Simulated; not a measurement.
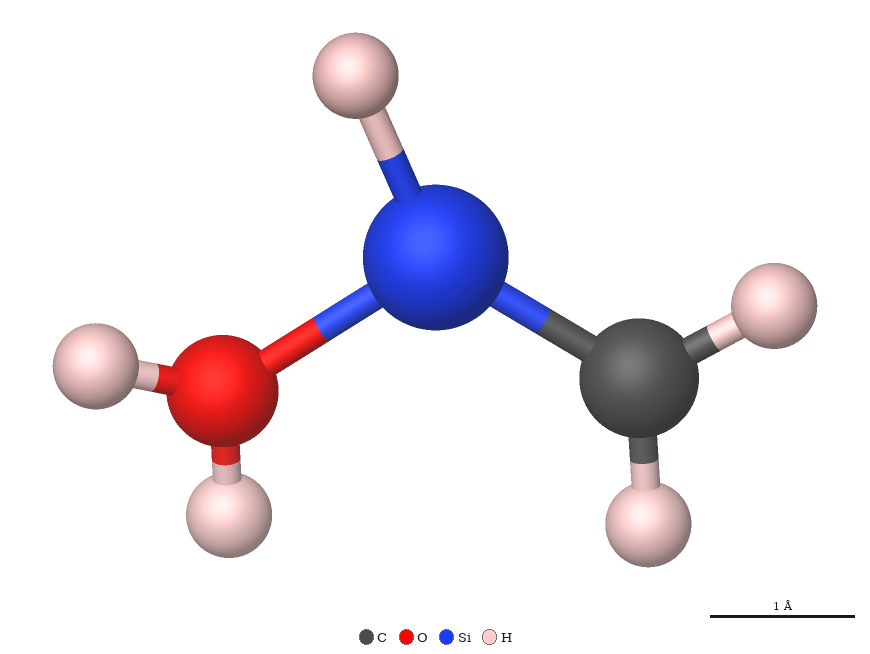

Simulated data, not a measurement (program: the program).

Ball-and-stick drawing of a structure. Every bond is drawn as one stick, whatever its order.

Charge +1, singlet.

Q: What is the molecular formula?

A: CH5OSi(+), 8 atoms: 1 carbon, 5 hydrogen, 1 oxygen and 1 silicon.

Q: How many bonds of each kind are drawn?

A: 2 C–H, 2 O–H, 1 O–Si, 1 C–Si, 1 Si–H. Sticks follow a distance rule.

Run time: the PBE0-D4/def2-TZVP run behind this (8 atoms in its input) took 39 s of wall time on 2 threads of Arm Neoverse V1. The host was shared, and the program was a development build.
